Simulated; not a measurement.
# How methods differ on CH7GaSi (SMILES [CH3][GaH][SiH3])

The species is CH7GaSi (10 atoms), meant as a singlet with charge 0. SMILES: `[CH3][GaH][SiH3]`. The shape is that of a PBE0-D4/def2-TZVP optimisation.

```xyz
10

C    -1.1233    1.3941   -0.6192
Ga    0.5615    0.6593    0.0933
Si    0.7867   -1.7053    0.5507
H    -1.9243    0.6566   -0.6704
H    -0.9470    1.7854   -1.6260
H    -1.4542    2.2365   -0.0057
H     1.7596    1.6546    0.3460
H     0.5310   -2.4962   -0.6888
H     2.1250   -2.1009    1.0697
H    -0.2317   -2.1351    1.5533
```

Each level gives the electronic atomisation energy (eV). The values are calculated. Electronic energies at fixed atoms, without zero-point motion or spin-orbit coupling.

| level | kind | program | value (eV) | less CCSD(T)/6-31G* | CPU time (all runs) |
| --- | --- | --- | --- | --- | --- |
| HF/6-31G* (spherical functions) | Hartree–Fock | unnamed code | 23.37 | -4.22 | 3.2 s |
| SVWN5/6-31G* (spherical functions) | LDA | unnamed code | 34.32 | +6.73 | 8.3 s |
| PBE/6-31G* (spherical functions) | GGA | unnamed code | 30.56 | +2.97 | 12 s |
| PBE0/6-31G* (spherical functions) | global hybrid | unnamed code | 30.50 | +2.91 | 13 s |
| HSE06/6-31G* (spherical functions) | range-separated hybrid | unnamed code | 30.52 | +2.93 | 22 s |
| wB97X/6-31G* (spherical functions) | range-separated hybrid | unnamed code | 30.96 | +3.37 | 47 s |
| B2PLYP/6-31G* (spherical functions) | double hybrid | unnamed code | 29.59 | +2.00 | 18 s |
| RPA@PBE0/6-31G* (spherical functions) | RPA | unnamed code | 27.45 | -0.14 | 22 s |
| CCSD(T)/6-31G* (spherical functions) | coupled cluster or CI | unnamed code | 27.59 | 0.00 | 15 s |

Differences are taken from CCSD(T)/6-31G* (spherical functions) for orientation; it has basis-set and higher-order errors of its own. All-electron rows without a relativistic Hamiltonian named are non-relativistic. The values span 23.37 to 34.32 eV. In the correlated wave-function rows the outer d shell of Ga is correlated, in sets not made for it. CPU times are rough (shared hosts): they show what a rung costs within a factor of a few.

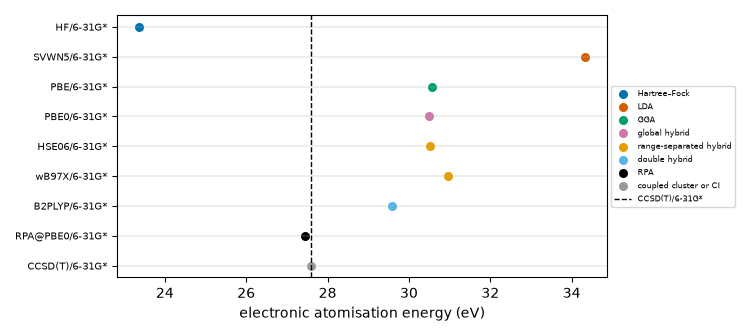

The values of the table, level by level.

Hardware used for the timed runs behind this: one thread of Arm Neoverse V1. The machines were shared with other jobs. The program was a development build.
